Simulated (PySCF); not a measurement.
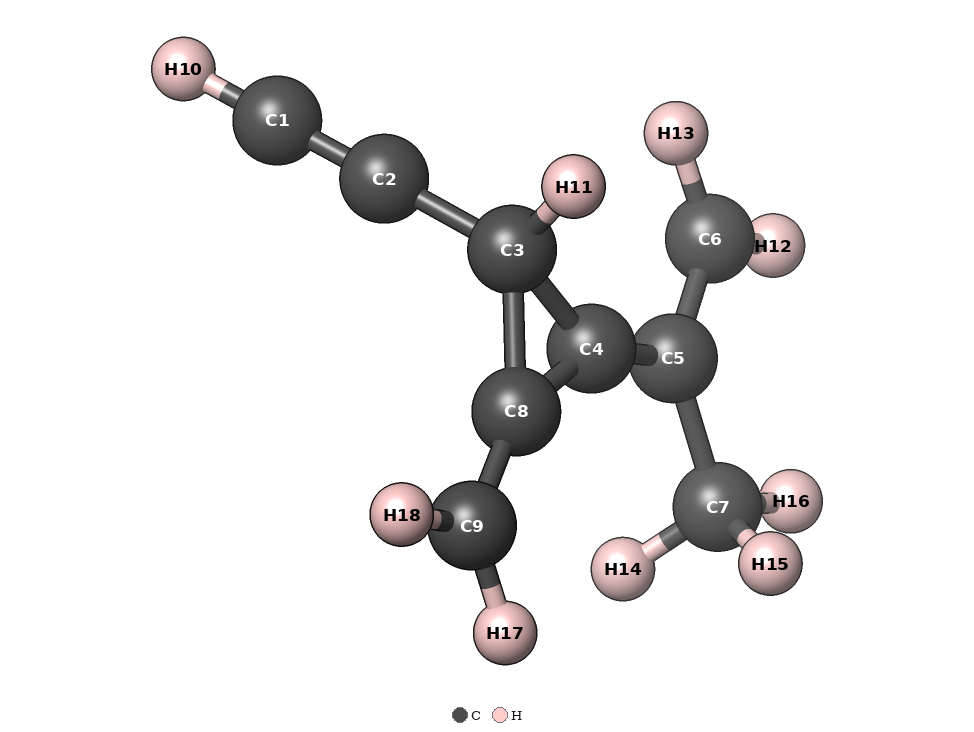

State: neutral, doublet. The computed structure is the end point of a GFN2-xTB optimisation. No frequency run is at hand to confirm it as a minimum. Computed with UKS B3LYP, pcH-1 on C H, non-relativistic (PySCF 2.14.0). Fermi-contact and spin-dipolar terms alone, no spin-orbit part.

### Which nucleus has the largest dipolar (anisotropic) hyperfine coupling?

13C at C4: principal values −46.7, −41.9, 88.7 MHz.

List the isotropic and dipolar parts for the nuclei with the largest dipolar parts, one of each equivalent set.

| atom | isotope | a_iso (MHz) | dipolar part (MHz) |
| --- | --- | --- | --- |
| C4 | 13C | 59.0 | −46.7, −41.9, 88.7 |
| C6 | 13C | 39.7 | −37.5, −36.0, 73.5 |
| C9 | 13C | 36.1 | −34.3, −33.5, 67.9 |
| C5 | 13C | −38.9 | −25.6, 10.8, 14.8 |
| C8 | 13C | −41.4 | −24.6, 7.0, 17.6 |
| H12 | 1H | −30.6 | −18.3, −0.3, 18.6 |
| H18 | 1H | −29.1 | −16.2, −0.5, 16.7 |
| H13 | 1H | −29.3 | −15.1, −1.5, 16.6 |

Cost: the PySCF run behind this (18 atoms in its input) took 1.9 min of wall time on one thread of Arm Neoverse V2, with a peak memory of 0.97 GiB. The host was shared with other jobs.
